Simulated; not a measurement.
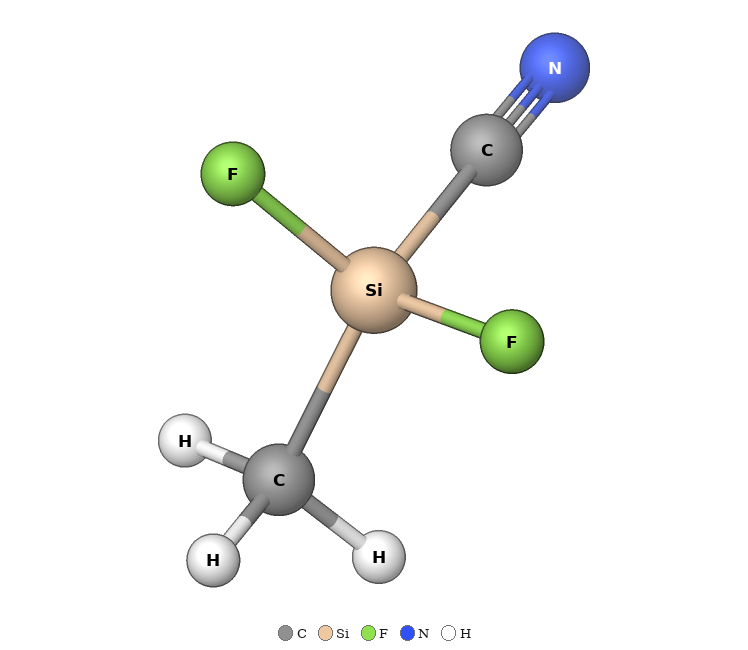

The picture shows the input geometry.

Input file:

```yaml
crystal:
  periodic: [false, false, false]
  atoms:
    - {symbol: C, position_ang: [-0.467193, -0.914370, 0.730812]}
    - {symbol: Si, position_ang: [0.507257, 0.026012, -0.496243]}
    - {symbol: F, position_ang: [2.052575, -0.004849, -0.173328]}
    - {symbol: F, position_ang: [0.309371, -0.530535, -1.960599]}
    - {symbol: C, position_ang: [0.021638, 1.805511, -0.545842]}
    - {symbol: N, position_ang: [-0.323444, 2.903376, -0.532375]}
    - {symbol: H, position_ang: [-0.319773, -0.502887, 1.731734]}
    - {symbol: H, position_ang: [-1.531629, -0.865698, 0.491034]}
    - {symbol: H, position_ang: [-0.160302, -1.962861, 0.737708]}
basis:
  gaussian: {orbitals: def2-SVP}
hamiltonian: {xc: {name: r2SCAN}}
md: {timestep: 1 fs, n_steps: 20, ensemble: nve, temperature: 1000, initial_velocities: maxwell_boltzmann, seed: 877}
```

It was started with:

```sh
dft run in.yaml --threads 4 --pin off --events-out ev --progress --plain --max-ram 10444MiB
```

What the program printed (its end):

```
mean field -16912.47999327 eV, -621.5221760620 hartree, gradient 1.2e-5 eV, S^2 0.000000; 1 other end points of the search recorded, 0 dependent functions left out
the calculation of the forces begins
reference -16912.48000102 eV, -621.5221763467 hartree; 27, 27 occupied and 76, 76 virtual orbitals, 1154 factors
md step    20: t =    20.00 fs  T =   474.4 K  F+E_penalty+E_count = -16912.47999327 eV  E_kin = 0.429209 eV  conserved = -16912.05078452 eV  (29 SCF iters)
Total energy: -16912.48000102 eV, -621.5221763467 hartree
Atom 0 at    -0.517743    -0.939710     0.721029 Å, force     4.561110    -2.353941     0.678953 eV/Å
Atom 1 at     0.459229     0.038711    -0.485687 Å, force     1.290756    -1.540323    -1.921845 eV/Å
Atom 2 at     2.068332     0.128336    -0.165931 Å, force    -0.974284    -0.430440    -0.070318 eV/Å
Atom 3 at     0.292295    -0.661189    -2.009953 Å, force     0.205150     0.941272     1.956332 eV/Å
Atom 4 at     0.078259     1.799765    -0.617180 Å, force    -1.404472     3.339947     0.660617 eV/Å
Atom 5 at    -0.239174     2.929174    -0.425580 Å, force     0.787618    -2.522257    -0.604594 eV/Å
Atom 6 at    -0.396415    -0.590246     1.740996 Å, force    -0.375627     0.462889     0.431817 eV/Å
Atom 7 at    -1.482132    -1.087175     0.407845 Å, force    -3.062654    -0.262067    -0.676984 eV/Å
Atom 8 at    -0.013483    -2.043621     0.790929 Å, force    -1.027597     2.364920    -0.453977 eV/Å
Dipole moment:    -0.258027    -0.605613     0.409976 e Å
```

Self-consistency was reached.

The run behind this (9 atoms in its input) took 30 s of wall time on 4 threads of Arm Neoverse V2. The host was shared, so the time is rough. The program was a development build.
